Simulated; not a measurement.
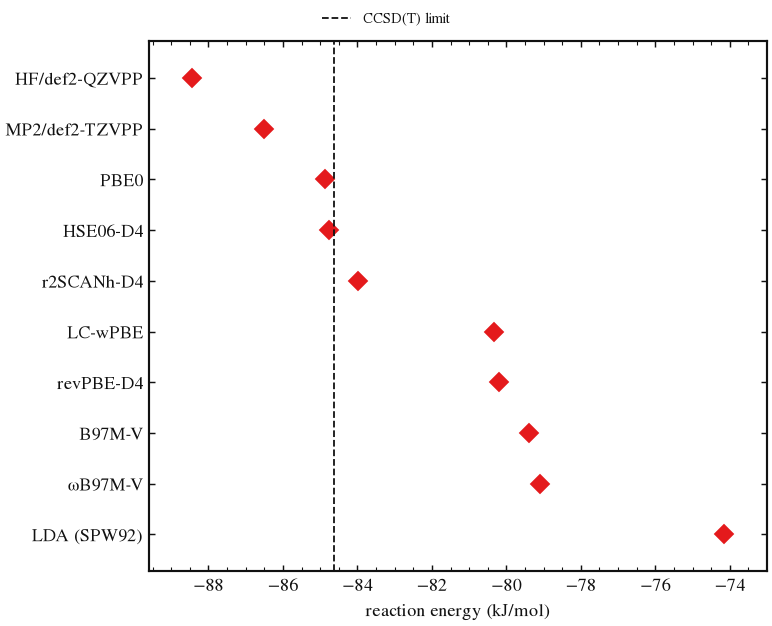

Electronic reaction energy of CH₆O₂Si (OC[SiH2]O) + H₂Se ([SeH2]) → SiH₄SeO (O[SiH2][SeH]) + CH₄O (CO) (SMILES in brackets) at several levels (functionals in def2-TZVPP unless a basis is named), isolated molecules at PBE0-D4 triple-zeta geometries, minima by their frequencies, no zero-point or thermal terms. The line is frozen-core CCSD(T) at the basis limit (MP2 extrapolated from triple and quadruple zeta, plus CCSD(T) less MP2 in a smaller set). No dispersion term is added to PBE0 and LC-wPBE. The distance of MP2/def2-TZVPP to the limit includes basis error. The limit lies 4.2 kJ/mol from CCSD(T)/def2-TZVPP, so the line itself is uncertain by a part of that.

Question: What range do the values span, the line included?

Answer: From −88.4 kJ/mol (HF/def2-QZVPP) to −74.1 kJ/mol (LDA (SPW92)).

Question: Which level comes closest to the line (CCSD(T) limit), and which misses most?

Answer: Closest HSE06-D4 (−84.8 kJ/mol), against −84.6 kJ/mol; farthest LDA (SPW92) (−74.1 kJ/mol).

Known limits of this run: no scalar relativity up to krypton; outer-core shells are correlated without core-valence functions, which makes the correlated values less sure; one conformer of each flexible molecule.
